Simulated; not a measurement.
**SiH2OF2: geometry relaxation**

- system: SiH2OF2
- method: RKS BHLYP-D4/def2-SVP

The input holds or restrains some coordinates. It belongs to a series of runs on one base structure; here: pulled along the bonds that form and break, towards end B. Figures and captions count atoms from 1; the log counts them from 0 in places.

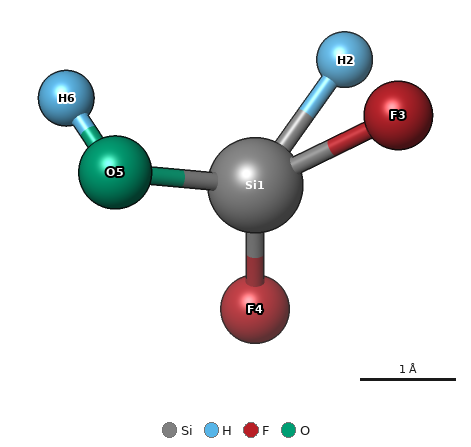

Figure 1. The starting structure (ball-and-stick view, seen at a tilt; atoms are numbered from 1 in the order of the input). Bond lengths as drawn: F–Si 1.59 to 1.79 Å, H–O 1.01 Å, H–Si 1.66 Å and O–Si 1.68 Å.

## Results in brief

| quantity | value |
| --- | --- |
| outcome | converged under the restraints of the input |
| total energy | −15381.2003 eV |
| mean-field energy | −15381.1001 eV |
| largest force (length of the vector) at the end, held atoms and coordinates included | 0.117 eV/Å |
| hardware | 1 thread of Arm Neoverse V2, 24 GiB of memory available, shared host |
| wall time | 21 s |
| peak memory | 0.14 GiB |

## Input
```yaml
crystal:
  periodic: [false, false, false]
  atoms:
    - { symbol: Si, position_ang: [0.0, 0.0, 0.0] }
    - { symbol: H, position_ang: [0.8854, 0.0, 1.4041] }
    - { symbol: F, position_ang: [1.7331, 0.0, 0.448] }
    - { symbol: F, position_ang: [-0.7489, 1.2974, -0.5295] }
    - { symbol: O, position_ang: [-0.7913, -1.3709, -0.5594] }
    - { symbol: H, position_ang: [-1.2459, -1.8365, 0.2129] }
basis:
  gaussian: { orbitals: def2-SVP }
hamiltonian:
  xc: { name: BHLYP }
  dispersion: d4
relax:
  f_tol: 0.15
  max_steps: 25
  restrain:
    - { distance: [1, 2], at: 0.92, k: 30.0 }
    - { distance: [0, 1], at: 2.66, k: 30.0 }
    - { distance: [0, 2], at: 2.79, k: 30.0 }
output:
  orbitals: {}
```

Launch command:
```bash
dft run input.yaml --threads 1 --pin off --max-ram 2048MiB --backend cpu --events-out ev --progress --plain --runs-dir out
```

## Log
```
The last accepted step is kept in [file] (removed where the run ends without a failure and the disk answers)
Engine: dft, aarch64-unknown-linux-gnu
Functional definition: BHLYP
  parameter a = 0.5
  exchange = (1 - a)*b88_x + a*exact_x
  correlation = lyp_c
696 factors; integrals over basis functions are off by at most 4.0e-4 eV
mean field evaluation 1: about -15374.2294 eV, gradient 5.3e1 eV
mean field evaluation 2: about -15372.1483 eV, gradient 6.5e1 eV
mean field evaluation 4: about -15378.9991 eV, gradient 1.8e0 eV
mean field evaluation 8: about -15379.0057 eV, gradient 1.1e-1 eV
mean field evaluation 16: about -15379.0058 eV, gradient 3.9e-5 eV
mean field -15379.00581830 eV, -565.1680395579 hartree, gradient 3.9e-5 eV, S^2 0.000000; 0 other end points of the search recorded, 0 dependent functions left out
the calculation of the forces begins
reference -15379.00594826 eV, -565.1680443339 hartree; 21, 21 occupied and 49, 49 virtual orbitals, 696 factors
relax step   1: F+E_penalty+E_count = -15379.11017485 eV  Δ(F+E_penalty+E_count) = +0.000e0 eV  max|allowed force component| = 5.147e0 eV/Å  E_restraint = 31.91962985 eV  max|allowed force component, restraints' pulls added| = 4.566e1 eV/Å  Δτ_max = 0.0000 Å  (26 SCF iters, accepted)
  distance H 1 - F 2 = 1.2778 Å
  distance Si 0 - H 1 = 1.6599 Å
  distance Si 0 - F 2 = 1.7901 Å
these checks for a lower state are left out or cut short: starts, cluster_reference, orbital_swaps, neighbouring_geometries, increment
696 factors; integrals over basis functions are off by at most 4.2e-4 eV
mean field -15378.11775959 eV, -565.1354040024 hartree, gradient 1.8e-5 eV, S^2 0.000000; 0 other end points of the search recorded, 0 dependent functions left out
[... from here on the field's lines of each further geometry are left out, up to the last ...]
relax step   2: F+E_penalty+E_count = -15378.22481118 eV  Δ(F+E_penalty+E_count) = +8.854e-1 eV  max|allowed force component| = 5.563e0 eV/Å  E_restraint = 15.88082588 eV  max|allowed force component, restraints' pulls added| = 3.126e1 eV/Å  Δτ_max = 0.1911 Å  (38 SCF iters, accepted)
relax step   3: F+E_penalty+E_count = -15378.35393279 eV  Δ(F+E_penalty+E_count) = -1.291e-1 eV  max|allowed force component| = 5.474e0 eV/Å  E_restraint = 5.29469299 eV  max|allowed force component, restraints' pulls added| = 1.662e1 eV/Å  Δτ_max = 0.1949 Å  (36 SCF iters, accepted)
relax step   4: F+E_penalty+E_count = -15379.33129170 eV  Δ(F+E_penalty+E_count) = -9.774e-1 eV  max|allowed force component| = 4.081e0 eV/Å  E_restraint = 0.46166492 eV  max|allowed force component, restraints' pulls added| = 6.457e0 eV/Å  Δτ_max = 0.1950 Å  (34 SCF iters, accepted)
relax step   5: F+E_penalty+E_count = -15380.14928014 eV  Δ(F+E_penalty+E_count) = -8.180e-1 eV  max|allowed force component| = 2.344e0 eV/Å  E_restraint = 0.02275141 eV  max|allowed force component, restraints' pulls added| = 2.344e0 eV/Å  Δτ_max = 0.1931 Å  (36 SCF iters, accepted)
relax step   6: F+E_penalty+E_count = -15380.66604300 eV  Δ(F+E_penalty+E_count) = -5.168e-1 eV  max|allowed force component| = 2.512e0 eV/Å  E_restraint = 0.00486859 eV  max|allowed force component, restraints' pulls added| = 2.512e0 eV/Å  Δτ_max = 0.2000 Å  (36 SCF iters, accepted)
relax step   7: F+E_penalty+E_count = -15380.97077762 eV  Δ(F+E_penalty+E_count) = -3.047e-1 eV  max|allowed force component| = 1.987e0 eV/Å  E_restraint = 0.00426289 eV  max|allowed force component, restraints' pulls added| = 2.048e0 eV/Å  Δτ_max = 0.1984 Å  (30 SCF iters, accepted)
relax step   8: F+E_penalty+E_count = -15381.16822061 eV  Δ(F+E_penalty+E_count) = -1.974e-1 eV  max|allowed force component| = 7.351e-1 eV/Å  E_restraint = 0.00048365 eV  max|allowed force component, restraints' pulls added| = 7.351e-1 eV/Å  Δτ_max = 0.2000 Å  (35 SCF iters, accepted)
relax step   9: F+E_penalty+E_count = -15381.08208230 eV  Δ(F+E_penalty+E_count) = +8.614e-2 eV  max|allowed force component| = 2.450e0 eV/Å  E_restraint = 0.05320875 eV  max|allowed force component, restraints' pulls added| = 4.009e0 eV/Å  Δτ_max = 0.1953 Å  (35 SCF iters, rejected (line search))
relax step  10: F+E_penalty+E_count = -15381.19117597 eV  Δ(F+E_penalty+E_count) = -2.296e-2 eV  max|allowed force component| = 3.275e-1 eV/Å  E_restraint = 0.00008696 eV  max|allowed force component, restraints' pulls added| = 3.275e-1 eV/Å  Δτ_max = 0.0975 Å  (30 SCF iters, accepted)
the calculation of the forces begins
reference -15381.10012578 eV, -565.2450039381 hartree; 21, 21 occupied and 49, 49 virtual orbitals, 697 factors
relax step  11: F+E_penalty+E_count = -15381.20018659 eV  Δ(F+E_penalty+E_count) = -9.011e-3 eV  max|allowed force component| = 1.162e-1 eV/Å  E_restraint = 0.00032249 eV  max|allowed force component, restraints' pulls added| = 4.929e-2 eV/Å  Δτ_max = 0.0752 Å  (30 SCF iters, accepted)
  distance H 1 - F 2 = 0.9178 Å
  distance Si 0 - H 1 = 2.6634 Å
  distance Si 0 - F 2 = 2.7877 Å
697 factors; integrals over basis functions are off by at most 7.4e-4 eV
mean field evaluation 96: about -15375.6862 eV, gradient 5.6e1 eV
```

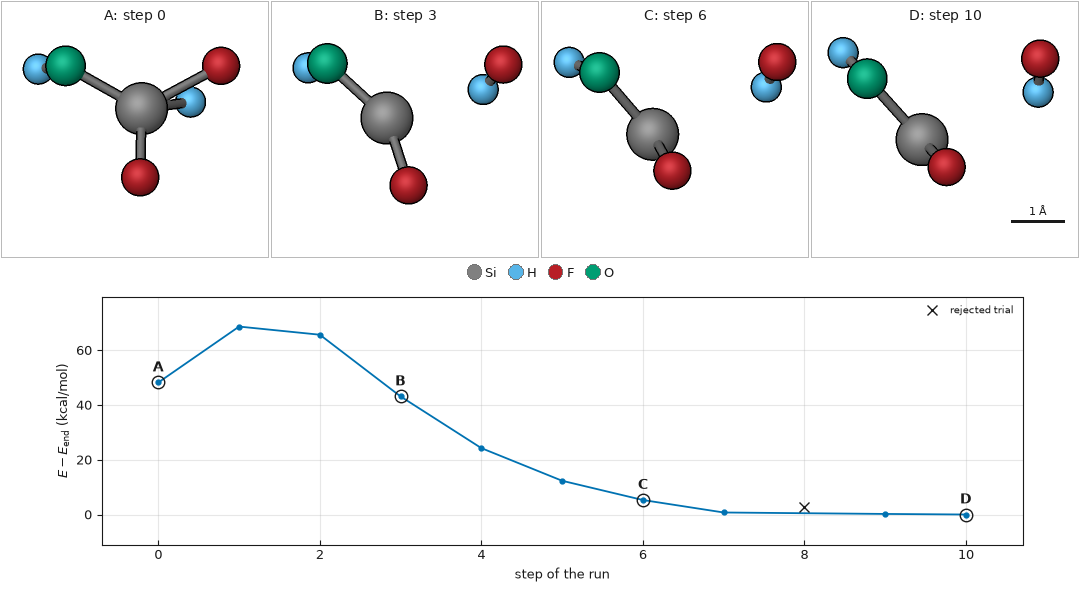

Figure 2. Frames of the restrained relaxation (ball-and-stick view, seen at a tilt) above the curves, on which the letters mark them (the first geometry is step 0 here and step 1 in the log).

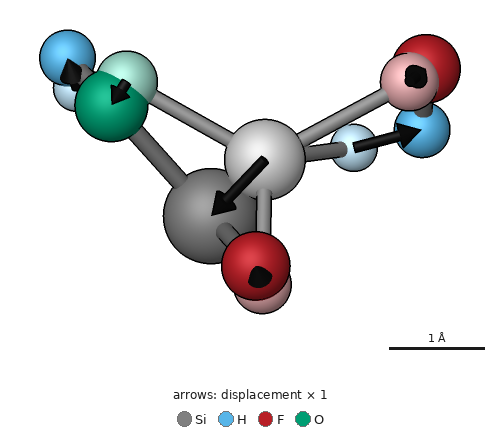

Figure 3. Start (faint) and end (solid) with the displacements as black arrows, at true length (ball-and-stick view, seen at a tilt). The two geometries are laid on each other by the best rigid fit. The largest move after the best rigid fit is that of Si1, 0.86 Å. By element the largest moves are Si 0.86 Å, H 0.75 Å, F 0.37 Å, O 0.30 Å. Distances before and after: Si1–H2 1.660 → 2.663 Å, Si1–F3 1.790 → 2.788 Å, H2–F3 1.278 → 0.918 Å, O5–H6 1.010 → 0.954 Å. New bonds form: H2–F3 (1.28 → 0.92 Å). Bonds break: Si1–F3 (1.79 → 2.79 Å), Si1–H2 (1.66 → 2.66 Å). Among the angles that change: F4–Si1–O5 109.5° → 98.7°, Si1–O5–H6 109.5° → 118.2°. Over 10 geometry steps the energy falls by 48.2 kcal/mol. Largest force component: 5.1 eV/Å at the start, 0.12 eV/Å at the end. The line search rejected the trial step at point 8 (counted from 0) and went back. (Atoms are counted from 1 in the order of the input.)

```
mean field -15381.09999634 eV, -565.2449991816 hartree, gradient 1.7e-5 eV, S^2 0.000000; 1 other end points of the search recorded, 0 dependent functions left out
the calculation of the forces begins
reference -15381.10012578 eV, -565.2450039381 hartree; 21, 21 occupied and 49, 49 virtual orbitals, 697 factors
Total energy: -15381.20031602 eV, -565.2486858618 hartree
Atom 0 at    -0.794652     0.107860     0.309282 Å, force    -0.036983     0.023911    -0.005977 eV/Å
Atom 1 at     1.564613     0.198326     1.541928 Å, force     0.116215    -0.006724    -0.008907 eV/Å
Atom 2 at     1.947136    -0.106650     0.765352 Å, force    -0.089553     0.019503     0.039431 eV/Å
Atom 3 at    -0.683599     1.194959    -0.882505 Å, force     0.021098     0.022702     0.000190 eV/Å
Atom 4 at    -1.041620    -1.235513    -0.603237 Å, force    -0.018608    -0.010107    -0.046974 eV/Å
Atom 5 at    -1.159478    -2.068982    -0.154720 Å, force     0.007831    -0.049286     0.022236 eV/Å
Dipole moment:    -0.115827    -0.312239     0.647083 e Å
```

## Trajectory as extended XYZ (Å, eV, eV/Å), 11 frames, from step=1 to step=11
```
6
Properties=species:S:1:pos:R:3:forces:R:3 step=1 energy=-15379.11017
Si    0.0000    0.0000    0.0000   -0.6127  -1.6662   5.1474
H     0.8854    0.0000    1.4041   -3.8455   0.0910   1.1712
F     1.7331    0.0000    0.4480    2.6006   0.0167  -4.3852
F    -0.7489    1.2974   -0.5295    0.5732   0.2117  -1.2640
O    -0.7913   -1.3709   -0.5594    0.0129   0.2592   1.1172
H    -1.2459   -1.8365    0.2129    1.2716   1.0877  -1.7866
6
Properties=species:S:1:pos:R:3:forces:R:3 step=2 energy=-15378.22481
Si   -0.1654   -0.0090   -0.0953    1.1055  -1.2285   5.5629
H     1.0372    0.0007    1.5116    0.0908   0.0524  -2.7674
F     1.8109   -0.0018    0.5202   -0.0986  -0.0159   0.8567
F    -0.7846    1.3307   -0.5756   -0.7640   1.6191  -2.0925
O    -0.8272   -1.3980   -0.5854   -1.0221  -0.8425  -0.4323
H    -1.2385   -1.8327    0.2005    0.6884   0.4153  -1.1274
6
Properties=species:S:1:pos:R:3:forces:R:3 step=3 energy=-15378.35393
Si   -0.3435   -0.0150   -0.1741    2.5038  -0.8300   5.4742
H     1.1831    0.0024    1.5238    2.8950   0.0339  -4.4796
F     1.8895   -0.0008    0.6470   -1.5780   0.0035   4.2806
F    -0.8078    1.3580   -0.6074   -1.9488   3.7505  -2.8837
O    -0.8537   -1.4220   -0.6050   -2.1732  -2.8666  -1.7853
H    -1.2353   -1.8327    0.1918    0.3013  -0.0915  -0.6062
6
Properties=species:S:1:pos:R:3:forces:R:3 step=4 energy=-15379.33129
Si   -0.4982   -0.0428   -0.2198    1.9362   3.5060   4.0808
H     1.3770    0.0043    1.5034   -1.3759   0.0583   1.3350
F     1.9482    0.0007    0.8221    2.2540  -0.0190  -1.2088
F    -0.8579    1.4558   -0.6727   -0.8160   0.2533  -1.6909
O    -0.8981   -1.4768   -0.6382   -2.0024  -3.2588  -2.4392
H    -1.2386   -1.8513    0.1814    0.0042  -0.5397  -0.0768
6
Properties=species:S:1:pos:R:3:forces:R:3 step=5 energy=-15380.14928
Si   -0.5985   -0.0036   -0.0595    0.0286   2.3232   1.6966
H     1.4668    0.0286    1.5544    0.1610   0.0418  -0.3323
F     2.0415    0.0060    0.8330    0.1456  -0.0211   0.2989
F    -0.8697    1.5050   -0.7949    0.1192  -2.3442  -0.3527
O    -0.9041   -1.4984   -0.6598   -0.7500   0.1665  -0.8071
H    -1.3036   -1.9476    0.1029    0.2955  -0.1662  -0.5036
6
Properties=species:S:1:pos:R:3:forces:R:3 step=6 energy=-15380.66604
Si   -0.6717    0.0063    0.1263   -0.2556   2.0365  -0.2510
H     1.5368    0.0757    1.5792    0.3629  -0.0077  -0.4939
F     2.0408    0.0123    0.8036   -0.2753   0.0242   0.4661
F    -0.8296    1.3973   -0.8618    0.2986  -2.5120   0.7604
O    -0.8925   -1.4300   -0.6720   -0.6996   0.4031   0.3312
H    -1.3514   -1.9716    0.0008    0.5690   0.0559  -0.8128
6
Properties=species:S:1:pos:R:3:forces:R:3 step=7 energy=-15380.97078
Si   -0.7292    0.0290    0.2912   -0.1344   1.7341  -1.9875
H     1.5803    0.0845    1.5993    0.6277  -0.0270  -0.9150
F     2.0218    0.0300    0.7762   -0.6238   0.0402   0.9379
F    -0.7844    1.2151   -0.9259    0.2492  -1.4726   1.6791
O    -0.9357   -1.2981   -0.6723   -0.4871  -0.1365   0.8778
H    -1.3203   -1.9705   -0.0925    0.3684  -0.1382  -0.5923
6
Properties=species:S:1:pos:R:3:forces:R:3 step=8 energy=-15381.16822
Si   -0.7783    0.1423    0.2856   -0.0459   0.2911  -0.0138
H     1.5512    0.0815    1.5678    0.1586   0.0285  -0.1271
F     1.9620   -0.0204    0.7511   -0.1216  -0.0176   0.1480
F    -0.7055    1.2312   -0.9267   -0.0051  -0.4618   0.2477
O    -1.0178   -1.2426   -0.5570   -0.1694  -0.5754  -0.0801
H    -1.1791   -2.1021   -0.1447    0.1833   0.7351  -0.1748
6
Properties=species:S:1:pos:R:3:forces:R:3 step=9 energy=-15381.08208 accepted=F
Si   -0.8507    0.1063    0.3465    0.1950   0.2927  -0.7575
H     1.5524    0.2712    1.5211    1.2058  -1.3250  -2.3804
F     1.9068   -0.1661    0.7240   -1.2408   1.3665   2.4505
F    -0.6250    1.2054   -0.8532   -0.1105  -0.5302   0.5906
O    -0.9757   -1.2499   -0.5808    0.0764   0.9319  -0.3117
H    -1.1755   -2.0770   -0.1814   -0.1259  -0.7359   0.4086
6
Properties=species:S:1:pos:R:3:forces:R:3 step=10 energy=-15381.19118
Si   -0.7650    0.1079    0.3004   -0.0607   0.1886  -0.0866
H     1.5707    0.1448    1.5722    0.0916   0.0243  -0.0164
F     1.9802   -0.0395    0.7719   -0.0411  -0.0252   0.0280
F    -0.6921    1.1829   -0.9117    0.0003  -0.0502   0.1457
O    -1.1073   -1.2249   -0.5915    0.0397  -0.3275  -0.0271
H    -1.1541   -2.0812   -0.1653   -0.0298   0.1901  -0.0435
6
Properties=species:S:1:pos:R:3:forces:R:3 step=11 energy=-15381.20019
Si   -0.7947    0.1079    0.3093   -0.0370   0.0239  -0.0060
H     1.5646    0.1983    1.5419    0.1162  -0.0067  -0.0089
F     1.9471   -0.1066    0.7654   -0.0896   0.0195   0.0394
F    -0.6836    1.1950   -0.8825    0.0211   0.0227   0.0002
O    -1.0416   -1.2355   -0.6032   -0.0186  -0.0101  -0.0470
H    -1.1595   -2.0690   -0.1547    0.0078  -0.0493   0.0222
```

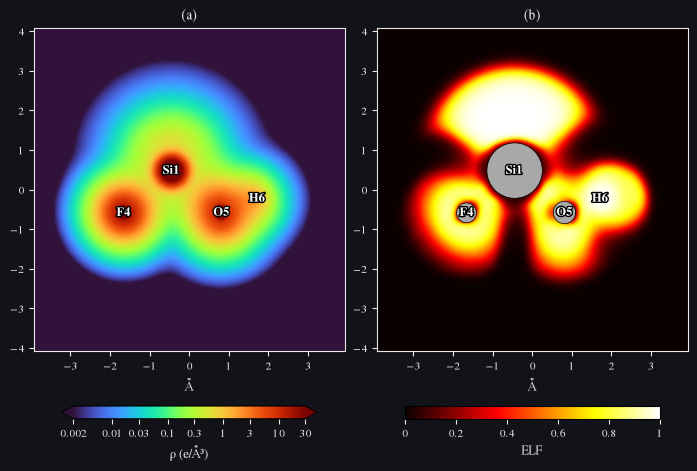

Figure 4. (a) total electron density; (b) ELF on the plane of atoms F4, Si1 and O5. Grey discs, where drawn, cover atomic cores. The section cuts through Si, F, O and H sites. Si–F (1.62 Å): ρ is about 1 e/Å³ halfway; the ELF peaks at about 0.85 between the atoms. Si–O (1.64 Å): ρ is about 1.1 e/Å³ halfway; the ELF peaks at about 0.90 between the atoms, which marks a shared but strongly polarised pair.

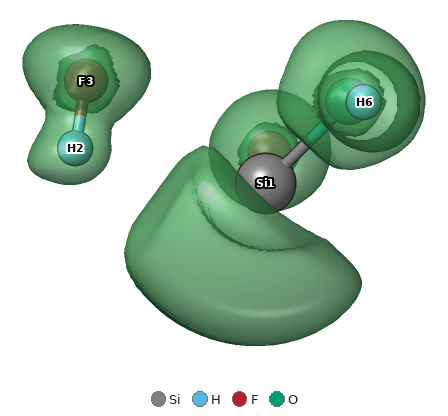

Figure 5. Isosurface of the ELF at 0.75 (green), seen from the side. Only the valence region is drawn (cores and ρ < 0.01 e/Å³ removed). Profiles from the grid: Si1···F3 (2.79 Å): the ELF is only about 0.05 between them. Si–F (1.62 Å): the ELF peaks at about 0.85 between the atoms.
